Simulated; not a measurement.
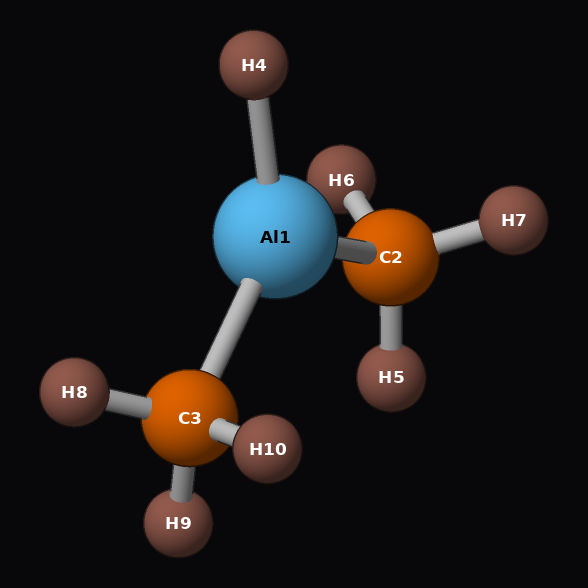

The questions are on Mulliken charges. The geometry was computed by an optimisation with PBE0-D4/def2-TZVP. Method: RKS PBE0-D4/def2-TZVP.

List the Mulliken charges.

| atom | value (e) |
| --- | --- |
| Al1 | 0.52 |
| C2 | −0.62 |
| C3 | −0.62 |
| H4 | −0.12 |
| H5 | 0.14 |
| H6 | 0.14 |
| H7 | 0.14 |
| H8 | 0.14 |
| H9 | 0.14 |
| H10 | 0.14 |

Mulliken values depend strongly on the basis set and can even reverse the polarity of a bond.

Cost: the PBE0-D4/def2-TZVP relaxation behind this (10 atoms in its input) took 26 s on 4 threads of Arm Neoverse V1. The host was shared, so the time is rough. The program was a development build.
